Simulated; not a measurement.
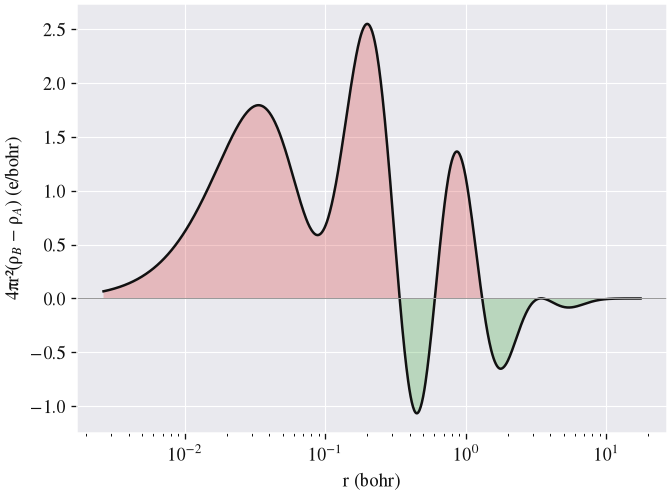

Two nuclei with the same 19 electrons, [Ar] 4s1 (high spin), were computed: Ca⁺; K. Computed with the in-house radial solver: scalar-relativistic Kohn-Sham, LB94 model potential, spin-polarised, spherical densities, finite nucleus.

The plot shows the radial density of run B less that of run A; on the logarithmic r axis, areas aren't charges.

Which run is A and which is B? Where does the charge move?

A is K; B is Ca⁺. B holds 1.1 electrons more than A where the difference is positive (most at r = 0.20 bohr) and 1.1 electrons fewer where it is negative (most at r = 0.45 bohr), with no net change. The larger nuclear charge draws every shell in.

Of two timed runs behind this, the shorter took 6.1 s of wall time and the longer 6.5 s, on one thread (processor not recorded).
